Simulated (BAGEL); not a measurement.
**GeH4O3 (SMILES [OH][GeH]([OH])[OH]) at HF/STO-3G (density fitting with qzvpp-jkfit)**

What is the electronic atomisation energy of GeH4O3 at HF/STO-3G (density fitting with qzvpp-jkfit)? 

Program for the calculation: BAGEL 1.2.2.

21 further runs of the same task are left out: 8 that didn't finish, 13 set aside as unsound or not needed.

### 1 Starting point

GeH4O3 has 8 atoms, charge 0, and is taken as a singlet. SMILES: `[OH][GeH]([OH])[OH]`. The coordinates come from a PBE0-D4/def2-TZVP relaxation. This is one conformer, not always the lowest.

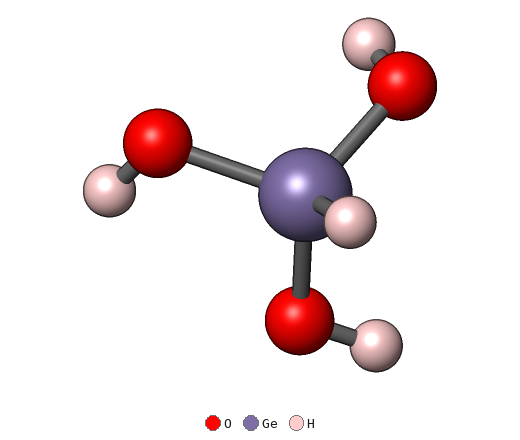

The structure, seen from a chosen angle (oxygen red, germanium purple, hydrogen pink).

### 2 The energy at HF/STO-3G (density fitting with qzvpp-jkfit)

File calc.json:

```json
{ "bagel": [

{
  "title": "molecule",
  "basis": "sto-3g",
  "df_basis": "qzvpp-jkfit",
  "angstrom": true,
  "geometry": [
    { "atom": "O", "xyz": [      -0.509900,       1.381900,      -0.857300 ] },
    { "atom": "Ge", "xyz": [      -0.081800,       0.219700,       0.399600 ] },
    { "atom": "O", "xyz": [       1.454700,      -0.577700,       0.022700 ] },
    { "atom": "O", "xyz": [      -1.224400,      -1.120100,       0.418300 ] },
    { "atom": "H", "xyz": [      -0.822900,       0.956900,      -1.660100 ] },
    { "atom": "H", "xyz": [      -0.071800,       1.000900,       1.710800 ] },
    { "atom": "H", "xyz": [       2.134400,       0.027000,      -0.283400 ] },
    { "atom": "H", "xyz": [      -0.786000,      -1.945600,       0.193700 ] }
  ]
},

{
  "title": "hf"
},

{
  "title": "print",
  "file": "orbitals.molden",
  "orbitals": true
}

]}
```

Launch:

```sh
BAGEL_NUM_THREADS=1 BAGEL calc.json > calc.out
```

The program printed:

```text
* using 1 threads per process

  ===============================================================
  ===============================================================

  *** Geometry ***

  { "atom" : "O", "xyz" : [     -0.963571,      2.611413,     -1.620062 ] },
  { "atom" : "Ge", "xyz" : [     -0.154580,      0.415173,      0.755135 ] },
  { "atom" : "O", "xyz" : [      2.748985,     -1.091695,      0.042897 ] },
  { "atom" : "O", "xyz" : [     -2.313781,     -2.116682,      0.790472 ] },
  { "atom" : "H", "xyz" : [     -1.555056,      1.808279,     -3.137134 ] },
  { "atom" : "H", "xyz" : [     -0.135682,      1.891427,      3.232943 ] },
  { "atom" : "H", "xyz" : [      4.033431,      0.051023,     -0.535548 ] },
  { "atom" : "H", "xyz" : [     -1.485325,     -3.676651,      0.366040 ] },

  Number of auxiliary basis functions:      569

  Since a DF basis is specified, we compute 2- and 3-index integrals:
    o Being stored without compression. Storage requirement is 0.006 GB

  Number of basis functions:       37
  Number of electrons      :       60

    * METHOD: MOLECULE                             0.29

  *** RHF ***

  === Nuclear Repulsion ===
   325.8280090008

      * DIIS with orbital gradients will be used.

  === RHF iteration (sto-3g) ===
      0      -2275.50954040          0.01625516           0.05
      1      -2275.62958418          0.00324372           0.05
      2      -2275.63434501          0.00068497           0.05
      3      -2275.63476640          0.00010481           0.07
      4      -2275.63477848          0.00002407           0.07
      5      -2275.63477906          0.00000510           0.06
      6      -2275.63477908          0.00000165           0.05
      7      -2275.63477909          0.00000045           0.08
      8      -2275.63477909          0.00000008           0.06
      9      -2275.63477909          0.00000002           0.05
     10      -2275.63477909          0.00000001           0.05
    * SCF iteration converged.

    * Permanent dipole moment:
           (   -0.426433,     0.037959,     0.193729) a.u.

    * METHOD: HF                                   0.81

    * METHOD: PRINT                                0.01

  ===============================================================
```

Run time: 2.8 s. Hardware: 1 thread of AMD EPYC 7R13 (Zen 3), shared host; peak memory 0.08 GiB.

### 3 The Ge atom at the same level

File input.json:

```json
{ "bagel": [

{
  "title": "molecule",
  "basis": "sto-3g",
  "df_basis": "qzvpp-jkfit",
  "angstrom": true,
  "geometry": [
    { "atom": "Ge", "xyz": [    0.000000,    0.000000,    0.000000 ] }
  ]
},
{
  "title": "uhf",
  "nopen": 2
},
{
  "title": "print",
  "file": "orbitals.molden",
  "orbitals": true
}

]}
```

Run the same way, it converges to -2051.63677 Eh (log not shown).

### 4 The H atom at the same level

File job.json:

```json
{ "bagel": [

{
  "title": "molecule",
  "basis": "sto-3g",
  "df_basis": "qzvpp-jkfit",
  "angstrom": true,
  "geometry": [
    { "atom": "H", "xyz": [       0.000000,       0.000000,       0.000000 ] }
  ]
},

{ "title": "uhf", "nopen": 1 },

{ "title": "print", "file": "orbitals.molden", "orbitals": true }

]}
```

Run the same way, it converges to -0.46658 Eh (log not shown).

### 5 The O atom

File calc.json:

```json
{ "bagel" : [

{
  "title" : "molecule",
  "basis" : "sto-3g",
  "df_basis" : "qzvpp-jkfit",
  "angstrom" : true,
  "geometry" : [
    { "atom" : "O", "xyz" : [    0.000000,    0.000000,    0.000000 ] }
  ]
},
{ "title" : "uhf", "nopen" : 2 },
{ "title" : "print", "file" : "orbitals.molden", "orbitals" : true }

]}
```

Run the same way, it converges to -73.80422 Eh (log not shown).

### 6 Summary of results

At HF/STO-3G (density fitting with qzvpp-jkfit):

```
                     quantity           value
       molecule: total energy  -2275.63478 Eh
      molecule: dipole moment          1.19 D
        molecule: HOMO energy        -9.24 eV
        molecule: LUMO energy        11.08 eV
      molecule: HOMO–LUMO gap        20.32 eV
        Ge atom: total energy  -2051.63677 Eh
       Ge atom: dipole moment          0.00 D
                Ge atom: ⟨S²⟩           2.000
         H atom: total energy     -0.46658 Eh
        H atom: dipole moment          0.00 D
                 H atom: ⟨S²⟩           0.750
         O atom: total energy    -73.80422 Eh
        O atom: dipole moment          0.00 D
                 O atom: ⟨S²⟩           2.000
electronic atomisation energy       19.566 eV
```

What this shows: Taking the molecule apart into free atoms costs 19.57 eV (1888 kJ/mol), before zero-point energy and without spin-orbit coupling. Hartree–Fock lacks the correlation of the bonding pairs, which as a rule makes this value much too low; in minimal bases other errors can mask that. In a minimal basis such a difference can be off by several eV, whatever the method.
